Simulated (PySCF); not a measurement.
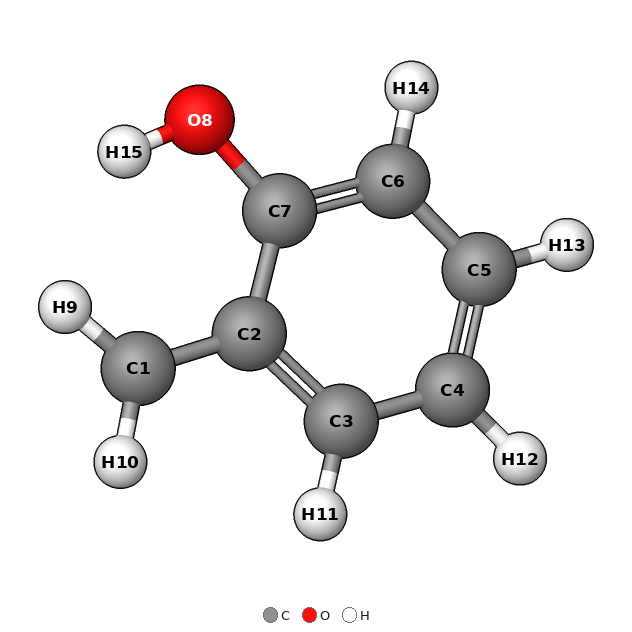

Charge 0, doublet. The computed structure is the end point of a GFN2-xTB optimisation. No frequency run is at hand to confirm it as a minimum. Level of theory: UKS B3LYP, pcH-1 on C H O, non-relativistic (PySCF 2.14.0). Fermi-contact and spin-dipolar terms alone, no spin-orbit part.

> Which nucleus has the largest dipolar (anisotropic) hyperfine coupling?

13C at C1: principal values −55.4, −54.2, 109.6 MHz.

List the isotropic and dipolar parts for the nuclei with the largest dipolar parts, one of each equivalent set.

```
atom  isotope  a_iso (MHz)   dipolar part (MHz)
  C1      13C         57.3  −55.4, −54.2, 109.6
  C5      13C         24.6   −22.2, −20.5, 42.7
  C7      13C         24.7   −20.4, −19.6, 39.9
  C3      13C         22.5   −18.1, −17.8, 35.9
 H10       1H        −43.9    −25.7, −0.6, 26.3
  H9       1H        −43.0    −25.8, −0.4, 26.1
  C2      13C        −39.9     −19.1, 7.5, 11.7
  O8      17O         −5.0      −17.0, 8.2, 8.8
```

Time and hardware: the PySCF run behind this (15 atoms in its input) took 73 s of wall time on one thread of Arm Neoverse V1, with a peak memory of 0.96 GiB. The host was shared with other jobs, which can slow a run.
